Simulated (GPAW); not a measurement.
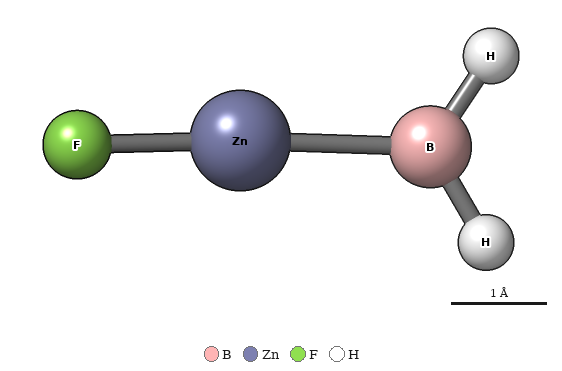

**Figure 1.** The input geometry (ball-and-stick view, seen on its broad side). Sticks mark near contacts. Bond lengths as drawn: B–H 1.16 Å, B–Zn 2.02 Å and F–Zn 1.73 Å.

**Convergence calculation, with input and output: ZnBH$_{2}$F**

The run: convergence calculation of ZnBH$_{2}$F. Method and program: WC/real-space grid, RKS, scalar-relativistic datasets (GPAW 26.7.0).

The geometry comes from this level: GFN2-xTB.

**Input (calc.py)**
```python
import numpy as np
from ase.io import read
from ase.units import Debye
from gpaw import GPAW, setup_paths
from gpaw.atom.configurations import parameters
from gpaw.atom.generator import Generator

# Atomic positions
atoms = read('run.xyz')
atoms.center(vacuum=4.5)

# PAW datasets for this functional
for symbol in ['B', 'F', 'H', 'Zn']:
    Generator(symbol, xcname='WC', scalarrel=True, nofiles=True, txt=None).run(**parameters[symbol])
setup_paths.insert(0, '.')

energies, dipoles, levels = [], [], []
for nbands in [13, 14, 17, 22]:
    calc = GPAW(mode='fd',
                h=0.18,
                xc='WC',
                occupations={'name': 'fermi-dirac', 'width': 0.01},
                maxiter=100,
                txt=None,
                nbands=nbands)
    atoms.calc = calc
    energies.append(atoms.get_potential_energy())
    dipoles.append(np.linalg.norm(atoms.get_dipole_moment()) / Debye)
    levels.append(calc.get_homo_lumo())
    print(f'nbands = {nbands}: E = {energies[-1]:.4f} eV, dipole = {dipoles[-1]:.3f} D, HOMO = {levels[-1][0]:.3f} eV, {calc.get_number_of_iterations()} iterations')
```

**File run.xyz**
```
5

B     -0.627370     0.475720    -0.446520
Zn     0.798900    -0.543930     0.552020
F      1.962450    -1.500300     1.398900
H     -1.468090    -0.070140    -1.039720
H     -0.665890     1.638660    -0.464680
```

Machine: 1 thread of Arm Neoverse V1, 24 GiB of memory available, shared host.

Launched with:
```bash
python3 -u calc.py | tee calc.out
```

**The program's output**
```
nbands = 13: E = -18.0753 eV, dipole = 2.728 D, HOMO = -7.398 eV, 16 iterations
nbands = 14: E = -18.0753 eV, dipole = 2.728 D, HOMO = -7.398 eV, 16 iterations
nbands = 17: E = -18.0753 eV, dipole = 2.728 D, HOMO = -7.398 eV, 15 iterations
nbands = 22: E = -18.0753 eV, dipole = 2.728 D, HOMO = -7.398 eV, 16 iterations
```

**Results in brief**

- outcome: converged
- wall time: 2.1 min
- peak memory: 1.1 GiB

**Remarks**

Further notes kept with the run: datasets made with stock radii, not tested.
